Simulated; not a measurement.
# Simulated STM of Pd(111)-(2x2)-Ag, hcp site

Aim: Tersoff-Hamann images and vacuum spectra of Pd(111)-(2x2)-Ag, hcp site.

Calculated with an electronic-structure code; plane-wave DFT, PBE, built-in PAW, in the first sound run; inputs show where later runs differ.

### 1. Set-up

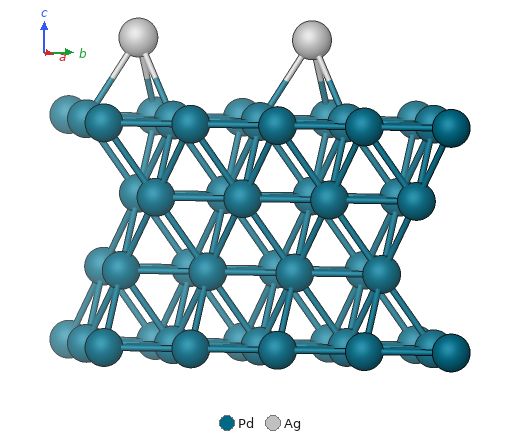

The cell as given, from the side, with the c axis up (palladium blue, silver light grey). 1×2×1 cells are drawn. Some periodic images of atoms are drawn too.

The cell holds 17 atoms: 16 Pd and 1 Ag. Cell: a = 5.501 Å, b = 5.501 Å, c = 26.160 Å, α = 90.0°, β = 90.0°, γ = 60.0°. Vacuum lies along c.

### 2. Relaxation

The structure is relaxed first, because levels and dipoles at a surface follow the positions of the outer atoms.

Contents of input.yaml:

```yaml
crystal:
  lattice:
    - [5.5012907576, 0.0, 0.0]
    - [2.7506453788, 4.7642575497, 0.0]
    - [0.0, 0.0, 26.1597031024]
  atoms:
    - { symbol: Pd, position: [0.0, 0.0, 0.3249272351] }
    - { symbol: Pd, position: [0.0, 0.5, 0.3249272351] }
    - { symbol: Pd, position: [0.5, 0.0, 0.3249272351] }
    - { symbol: Pd, position: [0.5, 0.5, 0.3249272351] }
    - { symbol: Pd, position: [0.16666667, 0.16666667, 0.4107803711] }
    - { symbol: Pd, position: [0.16666667, 0.66666667, 0.4107803711] }
    - { symbol: Pd, position: [0.66666667, 0.16666667, 0.4107803711] }
    - { symbol: Pd, position: [0.66666667, 0.66666667, 0.4107803711] }
    - { symbol: Pd, position: [0.33333333, 0.33333333, 0.496633507] }
    - { symbol: Pd, position: [0.33333333, 0.83333333, 0.496633507] }
    - { symbol: Pd, position: [0.83333333, 0.33333333, 0.496633507] }
    - { symbol: Pd, position: [0.83333333, 0.83333333, 0.496633507] }
    - { symbol: Pd, position: [0.0, 0.0, 0.582486643] }
    - { symbol: Pd, position: [0.0, 0.5, 0.582486643] }
    - { symbol: Pd, position: [0.5, 0.0, 0.582486643] }
    - { symbol: Pd, position: [0.5, 0.5, 0.582486643] }
    - { symbol: Ag, position: [0.3333333333, 0.3333333333, 0.6750727649] }
kpoints:
  mp_grid: { grid: [6, 6, 1] }
hamiltonian:
  xc: pbe
scf:
  occupations: { method: fermi_dirac, width: 0.1 }
  convergence: { dr2_threshold: 1.0e-08 }
efield:
  axis: 3
  dipole_correction: true
  ramp_position: 0.97
  ramp_width: 0.06
relax:
  f_tol: 0.015
  max_steps: 90
  constraints: [{ sites: [0, 1, 2, 3, 4, 5, 6, 7] }]
output:
  write_potential: true
  write_density: true
  volumetric_format: npy
```

Run with:

```
> dft run input.yaml --threads 4 --pin off --max-ram 12288MiB --backend cpu --events-out ev --progress --plain --runs-dir out
```

Numbers of over 12 decimals in the logs are rounded to 6 here.

Log:

```text
Engine: dft, aarch64-unknown-linux-gnu
Pseudopotentials: kind: paw
Pseudopotential: Pd, paw, valence charge 18, recommended cutoff 420 eV (normal), Pd.paw
Pseudopotential: Ag, paw, valence charge 19, recommended cutoff 420 eV (normal), Ag.paw
Functional definition: PBE
  parameter kappa = 0.804
  parameter beta = 0.066725
  exchange = pbe_x(kappa = kappa, mu = beta*pi^2/3)
  correlation = pbe_c(beta = beta)
Crystal: 17 atoms, lattice volume = 685.634 Å³
Basis set: ecut = 420 eV, 13365 PW (Γ), exchange–correlation on 80×80×360 points (8 copies of the dense FFT grid, shifted against one another)
Bands: 185, of which v1, the nominal top of the filled ones, is band 154 counted from 1 (153 counted from 0)
Symmetry: 6 space group operations
Space group: P3m1 (ITA 156), of the structure as read, at distance tolerance 8.8e-5 Å
k-points: 7 of 36 (time reversal used)
Non-local potential: Pd, projectors of the file, l = 0: 2, l = 1: 2, l = 2: 2, l = 3: 1
Non-local potential: Ag, projectors of the file, l = 0: 3, l = 1: 2, l = 2: 2, l = 3: 1
PAW form: soft (Blöchl's): semilocal exchange-correlation on the pseudo side does not see the compensation charge
PAW one-centre angular grid: Pd, 590 points (default); XC on 64 Gauss nodes
PAW one-centre angular grid: Ag, 590 points (default); XC on 64 Gauss nodes
Initial density: superposition of atomic densities (neutral atoms: chi_scale 0, normalization atom), corrected by the library's trained network
Initial wavefunctions: pseudopotential atomic-orbital guess
Functional: x = pbe(κ = 0.804, μ = 0.219515), c = pbe(β = 0.066725)
SCF iter   1: F=—  HF=-119151.979192 eV  |F-HF|=—  |Δ(HF+E_count)|=         —  Δρ=9.98e-3  dr2=6.09e0  ethr=1.77e-3  p=0.264 e·Å  D=6.97e-2 V/Å  ΔV_dip=-1.82 eV  dr2_dipole=2.72e-5  V_vac-E_F(+/−)=3.06/4.89 eV  ⟨swp⟩=7.0  Hψ=5357  notcnv=0  defer=69
efield: sawtooth ramp at fractional position 0.9700 (set: `efield.ramp_position`, or a place that a band, a saddle search or an elastic batch's reference lends), width 0.0600; the density the first Hamiltonian is built on has a dipole p = 0.264 e·Å; the dipole correction subtracts the counter field D = 6.97e-2 V/Å, which shifts the + side's vacuum level by -1.82 eV against the − side's; the planar-averaged density in the ramp window peaks in size at 2.4e-5 e/Å³
preconditioner: auto → LDOS  [metal: Δε(μ)=0.010 eV  Ē_g=6.742 eV  σ=0.100 eV  W_gap=0.03  n_scr=150 (ndim 8)  ℏωp=18.5 eV  f_vac=0.580  D(μ)=33.93/eV (n_scr^D=330)  β→1.0]
SCF iter   2: F=—  HF=-119151.833670 eV  |F-HF|=—  |Δ(HF+E_count)|=   1.46e-1  Δρ=6.04e-3  dr2=5.60e-1  ethr=1.77e-3  p=0.239 e·Å  D=6.30e-2 V/Å  ΔV_dip=-1.65 eV  dr2_dipole=6.00e-4  V_vac-E_F(+/−)=3.59/5.24 eV  ⟨swp⟩=2.0  Hψ=1548  notcnv=0  defer=106
SCF iter   3: F=—  HF=-119151.823231 eV  |F-HF|=—  |Δ(HF+E_count)|=   1.04e-2  Δρ=2.19e-3  dr2=3.60e-1  ethr=1.82e-4  p=0.209 e·Å  D=5.52e-2 V/Å  ΔV_dip=-1.44 eV  dr2_dipole=1.20e-3  V_vac-E_F(+/−)=3.70/5.14 eV  ⟨swp⟩=2.1  Hψ=1871  notcnv=0  defer=109
SCF iter   4: F=—  HF=-119151.805604 eV  |F-HF|=—  |Δ(HF+E_count)|=   1.76e-2  Δρ=1.29e-3  dr2=2.47e-2  ethr=1.17e-4  p=0.215 e·Å  D=5.67e-2 V/Å  ΔV_dip=-1.48 eV  dr2_dipole=1.85e-3  V_vac-E_F(+/−)=3.76/5.24 eV  ⟨swp⟩=2.3  Hψ=1924  notcnv=0  defer=108
SCF iter   5: F=—  HF=-119151.805225 eV  |F-HF|=—  |Δ(HF+E_count)|=   3.79e-4  Δρ=3.69e-4  dr2=6.79e-3  ethr=8.03e-6  p=0.210 e·Å  D=5.53e-2 V/Å  ΔV_dip=-1.45 eV  dr2_dipole=9.69e-4  V_vac-E_F(+/−)=3.79/5.24 eV  ⟨swp⟩=2.0  Hψ=1825  notcnv=0  defer=108
SCF iter   6: F=—  HF=-119151.805349 eV  |F-HF|=—  |Δ(HF+E_count)|=   1.24e-4  Δρ=1.64e-4  dr2=9.13e-4  ethr=2.21e-6  p=0.209 e·Å  D=5.52e-2 V/Å  ΔV_dip=-1.44 eV  dr2_dipole=1.68e-4  V_vac-E_F(+/−)=3.79/5.24 eV  ⟨swp⟩=1.6  Hψ=1189  notcnv=0  defer=108
SCF iter   7: F=—  HF=-119151.805377 eV  |F-HF|=—  |Δ(HF+E_count)|=   2.80e-5  Δρ=7.08e-5  dr2=7.59e-5  ethr=2.97e-7  p=0.209 e·Å  D=5.51e-2 V/Å  ΔV_dip=-1.44 eV  dr2_dipole=1.11e-5  V_vac-E_F(+/−)=3.80/5.24 eV  ⟨swp⟩=1.9  Hψ=1350  notcnv=0  defer=106
SCF iter   8: F=—  HF=-119151.805336 eV  |F-HF|=—  |Δ(HF+E_count)|=   4.12e-5  Δρ=3.20e-5  dr2=1.27e-5  ethr=2.47e-8  p=0.209 e·Å  D=5.51e-2 V/Å  ΔV_dip=-1.44 eV  dr2_dipole=1.82e-7  V_vac-E_F(+/−)=3.80/5.24 eV  ⟨swp⟩=2.0  Hψ=1517  notcnv=0  defer=106
SCF iter   9: F=—  HF=-119151.805882 eV  |F-HF|=—  |Δ(HF+E_count)|=   5.46e-4  Δρ=1.59e-5  dr2=3.45e-6  ethr=4.15e-9  p=0.209 e·Å  D=5.51e-2 V/Å  ΔV_dip=-1.44 eV  dr2_dipole=1.00e-7  V_vac-E_F(+/−)=3.80/5.24 eV  ⟨swp⟩=2.1  Hψ=1956  notcnv=0  defer=106
SCF iter  10: F=—  HF=-119151.805882 eV  |F-HF|=—  |Δ(HF+E_count)|=   8.63e-8  Δρ=8.96e-6  dr2=1.10e-6  ethr=1.12e-9  p=0.209 e·Å  D=5.51e-2 V/Å  ΔV_dip=-1.44 eV  dr2_dipole=9.25e-9  V_vac-E_F(+/−)=3.80/5.24 eV  ⟨swp⟩=2.1  Hψ=1767  notcnv=0  defer=106
SCF iter  11: F=—  HF=-119151.805882 eV  |F-HF|=—  |Δ(HF+E_count)|=   1.37e-7  Δρ=3.71e-6  dr2=1.70e-7  ethr=3.60e-10  p=0.209 e·Å  D=5.51e-2 V/Å  ΔV_dip=-1.44 eV  dr2_dipole=3.44e-9  V_vac-E_F(+/−)=3.80/5.24 eV  ⟨swp⟩=2.0  Hψ=1829  notcnv=0  defer=106
SCF iter  12: F=—  HF=-119151.805882 eV  |F-HF|=—  |Δ(HF+E_count)|=   1.22e-7  Δρ=1.39e-6  dr2=2.32e-8  ethr=5.53e-11  p=0.209 e·Å  D=5.51e-2 V/Å  ΔV_dip=-1.44 eV  dr2_dipole=3.38e-10  V_vac-E_F(+/−)=3.80/5.24 eV  ⟨swp⟩=2.1  Hψ=1800  notcnv=0  defer=106
SCF iter  13: F=-119151.805882 eV  HF=-119151.805882 eV  |F-HF|=2.87e-8  |Δ(HF+E_count)|=   8.12e-8  Δρ=8.14e-7  dr2=8.65e-9  ethr=3.26e-12  p=0.209 e·Å  D=5.51e-2 V/Å  ΔV_dip=-1.44 eV  dr2_dipole=8.85e-11  V_vac-E_F(+/−)=3.80/5.24 eV  ⟨swp⟩=9.0  Hψ=8444  notcnv=0
SCF 1 converged in 13 iterations: F = -119151.805882 eV  dr2 = 8.65e-9
  greatest PAW one-centre occupation: 1.000 electrons in one spin orbital (limit 2), on the Ag atom at site 16 (counted from 0), in its partial waves of l = 0
relax step   1: F+E_penalty+E_count = -119151.80588240 eV  Δ(F+E_penalty+E_count) = +0.000e0 eV  max|allowed force component| = 1.001e0 eV/Å  Δτ_max = 0.0000 Å  (13 SCF iters, accepted)
Initial density: handed on by an earlier stage of this run
Initial wavefunctions: those handed on with the density
iter 1 solved again at ethr=2.15e-4 eV; its pass at ethr=3.10e-3 eV (dr2=6.62e-1 eV) is discarded
SCF iter   1: F=—  HF=-119152.157901 eV  |F-HF|=—  |Δ(HF+E_count)|=         —  Δρ=1.01e-2  dr2=6.60e-1  ethr=2.15e-4  p=0.209 e·Å  D=5.51e-2 V/Å  ΔV_dip=-1.44 eV  dr2_dipole=1.30e-3  V_vac-E_F(+/−)=3.82/5.26 eV  ⟨swp⟩=2.0  Hψ=4700  notcnv=0  defer=107
[...]
efield: sawtooth ramp at fractional position 0.9700 (set: `efield.ramp_position`, or a place that a band, a saddle search or an elastic batch's reference lends), width 0.0600; the density the first Hamiltonian is built on has a dipole p = 0.196 e·Å; the dipole correction subtracts the counter field D = 5.17e-2 V/Å, which shifts the + side's vacuum level by -1.35 eV against the − side's; the planar-averaged density in the ramp window peaks in size at 3.6e-6 e/Å³
preconditioner: auto → LDOS  [metal: Δε(μ)=0.012 eV  Ē_g=6.919 eV  σ=0.100 eV  W_gap=0.03  n_scr=150 (ndim 8)  ℏωp=18.5 eV  f_vac=0.579  D(μ)=33.20/eV (n_scr^D=318)  β→1.0]
SCF iter   2: F=—  HF=-119152.007861 eV  |F-HF|=—  |Δ(HF+E_count)|=   3.67e-5  Δρ=2.16e-4  dr2=7.03e-4  ethr=1.87e-7  p=0.197 e·Å  D=5.20e-2 V/Å  ΔV_dip=-1.36 eV  dr2_dipole=1.70e-5  V_vac-E_F(+/−)=3.88/5.24 eV  ⟨swp⟩=3.0  Hψ=2880  notcnv=0  defer=106
SCF iter   3: F=—  HF=-119152.007742 eV  |F-HF|=—  |Δ(HF+E_count)|=   1.19e-4  Δρ=7.48e-5  dr2=8.74e-5  ethr=1.87e-7  p=0.197 e·Å  D=5.19e-2 V/Å  ΔV_dip=-1.36 eV  dr2_dipole=1.01e-6  V_vac-E_F(+/−)=3.89/5.24 eV  ⟨swp⟩=2.0  Hψ=2267  notcnv=0  defer=106
SCF iter   4: F=—  HF=-119152.007732 eV  |F-HF|=—  |Δ(HF+E_count)|=   1.04e-5  Δρ=3.40e-5  dr2=1.42e-5  ethr=2.85e-8  p=0.197 e·Å  D=5.19e-2 V/Å  ΔV_dip=-1.36 eV  dr2_dipole=8.17e-7  V_vac-E_F(+/−)=3.89/5.24 eV  ⟨swp⟩=2.0  Hψ=1795  notcnv=0  defer=106
SCF iter   5: F=—  HF=-119152.008195 eV  |F-HF|=—  |Δ(HF+E_count)|=   4.63e-4  Δρ=1.56e-5  dr2=3.35e-6  ethr=4.63e-9  p=0.197 e·Å  D=5.20e-2 V/Å  ΔV_dip=-1.36 eV  dr2_dipole=5.78e-8  V_vac-E_F(+/−)=3.89/5.24 eV  ⟨swp⟩=2.0  Hψ=1821  notcnv=0  defer=106
SCF iter   6: F=—  HF=-119152.008196 eV  |F-HF|=—  |Δ(HF+E_count)|=   9.56e-7  Δρ=8.07e-6  dr2=9.69e-7  ethr=1.09e-9  p=0.197 e·Å  D=5.20e-2 V/Å  ΔV_dip=-1.36 eV  dr2_dipole=2.48e-8  V_vac-E_F(+/−)=3.88/5.24 eV  ⟨swp⟩=2.0  Hψ=1594  notcnv=0  defer=106
SCF iter   7: F=—  HF=-119152.008196 eV  |F-HF|=—  |Δ(HF+E_count)|=   1.99e-7  Δρ=2.08e-6  dr2=4.29e-8  ethr=3.16e-10  p=0.197 e·Å  D=5.20e-2 V/Å  ΔV_dip=-1.36 eV  dr2_dipole=8.29e-11  V_vac-E_F(+/−)=3.88/5.24 eV  ⟨swp⟩=2.0  Hψ=1705  notcnv=0  defer=106
SCF iter   8: F=—  HF=-119152.008196 eV  |F-HF|=—  |Δ(HF+E_count)|=   8.89e-8  Δρ=7.58e-7  dr2=1.03e-8  ethr=3.26e-12  p=0.197 e·Å  D=5.20e-2 V/Å  ΔV_dip=-1.36 eV  dr2_dipole=1.90e-9  V_vac-E_F(+/−)=3.88/5.24 eV  ⟨swp⟩=9.0  Hψ=8309  notcnv=0
SCF iter   9: F=-119152.008196 eV  HF=-119152.008196 eV  |F-HF|=4.13e-9  |Δ(HF+E_count)|=   3.85e-8  Δρ=3.51e-7  dr2=3.20e-9  ethr=3.26e-12  p=0.197 e·Å  D=5.20e-2 V/Å  ΔV_dip=-1.36 eV  dr2_dipole=5.66e-10  V_vac-E_F(+/−)=3.88/5.24 eV  ⟨swp⟩=8.0  Hψ=7032  notcnv=0
SCF 4 converged in 9 iterations: F = -119152.008196 eV  dr2 = 3.20e-9
relax step   4: F+E_penalty+E_count = -119152.00819637 eV  Δ(F+E_penalty+E_count) = -1.191e-3 eV  max|allowed force component| = 4.029e-3 eV/Å  Δτ_max = 0.0189 Å  (9 SCF iters, accepted)
NSCF: frozen V_eff on 7 k-points
the band table was solved once a step of the walk had ended and its energy, with any forces and stress, was formed, with the checks that follow a solve (6065 applications of the Hamiltonian). They found nothing against the state; the energy, forces and stress were not computed again (output.eigenvalues in the input reference)
WARN: The output density's exchange-correlation potential varies sharply where the density is thin. Do not read a vacuum level from v_tot or v_xc, or from such a field of the output density. On a cell that repeats whose density bears no net charge and no dipole along the vacuum's axis use v_es (v_loc + v_h of the components); under efield.dipole_correction with no amplitude use v_es + v_field, which holds any externa [...]
SCF converged after 9 iterations
Free energy (F): -119152.008196 eV
Harris-Foulkes:  -119152.008196 eV  (|F-HF|=4.13e-9)
Internal energy: -119150.943841 eV  (E = F + TS)
E sigma→0 (E₀):  -119151.476019 eV
Entropy (-TS):   -1.064356 eV (-62.609 meV/atom)
Fermi energy:    4.342561 eV
Dipole field:    D = 0.051950 V/Å  (p = 0.196843 e·Å, saw-weighted, corrected)
Work function:   Φ+ = 3.8850 eV   Φ− = 5.2440 eV
Levels:          The Fermi level and band energies are counted from a zero that moves with the ramp; work functions are not
--- Per-component energies (eV) ---
  E_band       = -7035.291123
  E_kinetic    = 8742.244059
  E_local      = -586178.148479  (includes V_loc(G=0)·N_el)
  E_nonlocal   = 3560.221155
  E_hartree    = 288063.177331
  E_xc         = -2875.293638
  E_vxc        = -3608.897463  (∫ρ·V_xc dr)
  E_paw        = -63910.415638  (= ΣΔE_a)
  E_vpaw       = -5690.147246  (= ΣTr[D̂ρ^β])
  E_aug_tail   = 0.003865  (compensation charges beyond the density's cutoff)
  E_efield     = 0.005113  (sawtooth field / dipole correction)
  E_vefield    = 13.072011  (∫n·V_field dr)
  E_ewald      = 233447.262392
  E_smearing   = -1.064356  (= −TS)
  E_closure    = -0.000000  (closes the sum)
  Σ components = -119152.008196   (vs F -119152.008196, Δ=0.00e0)
--- Forces (eV/Å), atoms counted from 1 ---
  atom   1  Pd    -0.00000000     0.00000000    -0.30971806
  atom   2  Pd    -0.00635631     0.00366982    -0.30530615
  atom   3  Pd    -0.00000000    -0.00733964    -0.30530615
  atom   4  Pd     0.00635631     0.00366982    -0.30530615
  atom   5  Pd    -0.01179958    -0.00681249     0.27958669
  atom   6  Pd     0.00000000     0.01362498     0.27958669
  atom   7  Pd     0.01179958    -0.00681249     0.27958669
  atom   8  Pd     0.00000000    -0.00000000     0.38688111
  atom   9  Pd    -0.00000000     0.00000000     0.00318186
  atom  10  Pd    -0.00067402     0.00038915     0.00003798
  atom  11  Pd    -0.00000000    -0.00077829     0.00003798
  atom  12  Pd     0.00067402     0.00038915     0.00003798
  atom  13  Pd     0.00000000     0.00000000     0.00074331
  atom  14  Pd     0.00348939    -0.00201460    -0.00059070
  atom  15  Pd    -0.00000000     0.00402920    -0.00059070
  atom  16  Pd    -0.00348939    -0.00201460    -0.00059070
  atom  17  Ag    -0.00000000     0.00000000    -0.00226669
  max |Σ_I F_I| component: 5.01e-6 eV/Å
--- Band table (eV; the first three rows and the last of 7) ---
  k-point 0: bands = [... 150 lower, 4.5022, 4.6407, 4.6615, 4.6615, 4.6834, 4.6863, 4.6863, 5.2968, ... 27 higher]
  k-point 1: bands = [... 150 lower, 4.3748, 4.3779, 4.4503, 4.4999, 4.5193, 4.5230, 4.6080, 5.1153, ... 27 higher]
  k-point 2: bands = [... 150 lower, 4.1074, 4.2426, 4.2569, 4.2953, 4.3070, 4.3080, 4.5026, 4.5028, ... 27 higher]
  k-point 6: bands = [... 150 lower, 4.0962, 4.1033, 4.1056, 4.1063, 4.1656, 4.1694, 4.1713, 4.2357, ... 27 higher]
--- Relaxed structure (4 steps of the walk, 4 accepted, 0 SCFs on fresh bases) ---
  F+E_penalty+E_count = -119152.00819637 eV   max|allowed force component| = 4.029e-3 eV/Å
  atoms:
    - { symbol: Pd, position: [1.5238355240040244e-17, 1.523835524004024e-17, 0.3249272351] }
    - { symbol: Pd, position: [0.0, 0.500000, 0.3249272351] }
    - { symbol: Pd, position: [0.500000, 1.523835524004024e-17, 0.3249272351] }
    - { symbol: Pd, position: [0.5, 0.500000, 0.3249272351] }
    - { symbol: Pd, position: [0.166667, 0.166667, 0.4107803711] }
    - { symbol: Pd, position: [0.166667, 0.666667, 0.4107803711] }
    - { symbol: Pd, position: [0.666667, 0.166667, 0.4107803711] }
    - { symbol: Pd, position: [0.666667, 0.666667, 0.4107803711] }
    - { symbol: Pd, position: [0.333333, 0.333333, 0.498638] }
    - { symbol: Pd, position: [0.332778, 0.833611, 0.498753] }
    - { symbol: Pd, position: [0.833611, 0.332778, 0.498753] }
    - { symbol: Pd, position: [0.833611, 0.833611, 0.498753] }
    - { symbol: Pd, position: [1.9835014703506314e-17, 1.5238355240040244e-17, 0.588338] }
    - { symbol: Pd, position: [-0.00449442, 0.502247, 0.586692] }
    - { symbol: Pd, position: [0.502247, -0.00449442, 0.586692] }
    - { symbol: Pd, position: [0.502247, 0.502247, 0.586692] }
    - { symbol: Ag, position: [0.333333, 0.333333, 0.670429] }
```

Wall time 93 s (4 threads of Arm Neoverse V2, shared host); peak memory 2.8 GiB; 6.1 min of CPU time.

The steps of the relaxation:

| step | energy less that of the first step (eV) | largest force component (eV/Å) |
| --- | --- | --- |
| 1 | 0.0000 | 1.0005 |
| 2 | -0.1925 | 0.2080 |
| 3 | -0.2011 | 0.1252 |
| 4 | -0.2023 | 0.0040 |

The run keeps the 6 symmetry operations that it works with, so distortions that break them were not tested.

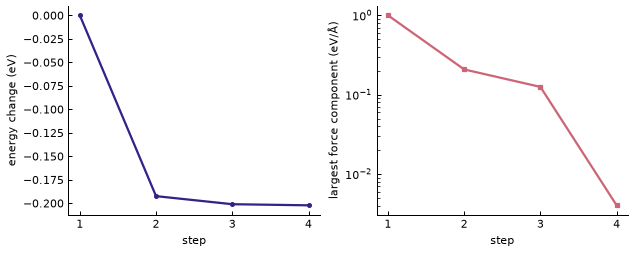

Energy and largest force along the relaxation.

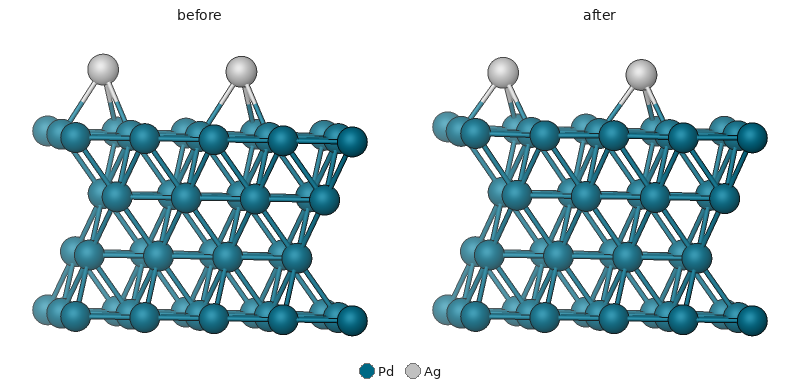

Before and after, at one scale.

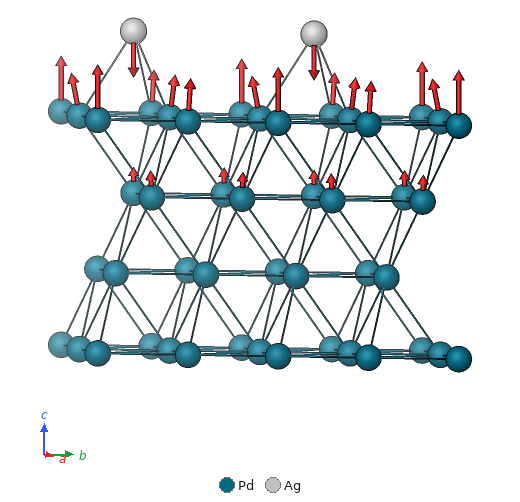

Displacements in the relaxation, exaggerated; the longest in the cell stands for 0.15 Å. 1×2×1 cells are drawn. Some periodic images of atoms are drawn too.

The atoms that moved most (Å):

| atom | dx | dy | dz | length |
| --- | --- | --- | --- | --- |
| Pd13 | 0.000 | 0.000 | 0.153 | 0.153 |
| Ag17 | 0.000 | 0.000 | -0.121 | 0.121 |
| Pd16 | 0.019 | 0.011 | 0.110 | 0.112 |
| Pd14 | -0.019 | 0.011 | 0.110 | 0.112 |
| Pd15 | 0.000 | -0.021 | 0.110 | 0.112 |
| Pd12 | 0.002 | 0.001 | 0.055 | 0.056 |
| Pd11 | 0.000 | -0.003 | 0.055 | 0.056 |
| Pd10 | -0.002 | 0.001 | 0.055 | 0.056 |

Numbers from this step:

* energy at zero smearing: -119151.4760 eV
* work function, upper face: 3.885 eV
* work function, lower face: 5.244 eV
* dipole along the normal: 0.1968 e·Å
* step between the vacuum levels: -1.359 eV

The relaxation took 4 steps and lowered the energy by 0.20 eV; the largest force on the free atoms ends at 0.0040 eV/Å.

The work function of the upper face is 3.89 eV.

[end of part 1 of 3]

[Logs are printed without paths, hosts, clocks, repeated set-up lines and the standing remarks that a program may print on its own settings, such as how far it seeks lower states.]

[Hosts, paths, dates, database ids (printed as entryN), source tags and the programs' standing remarks are cut or masked in the printed files.]
